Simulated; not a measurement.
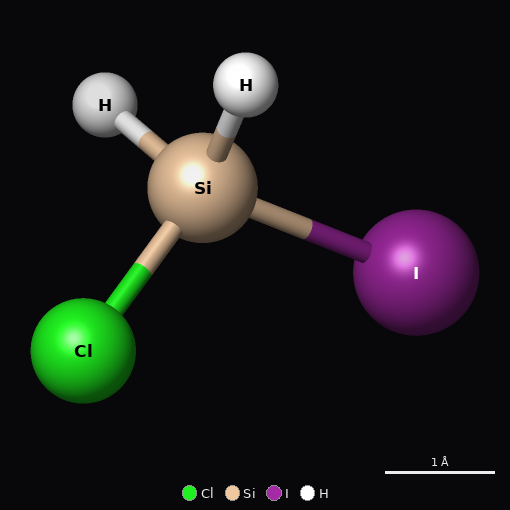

Simulated data, not a measurement (program: the program).

The picture shows a molecular structure as a ball-and-stick model. Every bond is drawn as one stick, whatever its order.

Geometry: atoms displaced at random (about 0.02 Å) from a stationary point of PBE0-D4.

### Give the formula.

ClH₂ISi, 5 atoms: 1 chlorine, 2 hydrogen, 1 iodine and 1 silicon.

### Name functional groups in it.

Among them: Si–H bond.

### Write the SMILES.

Cl[SiH2]I

### Count the bonded pairs by element.

2 Si–H, 1 Cl–Si, 1 I–Si.

Run time: the PBE-D4/def2-TZVPP run behind this (5 atoms in its input) took 0.6 s of wall time on 4 threads (processor not recorded). The program was a development build.
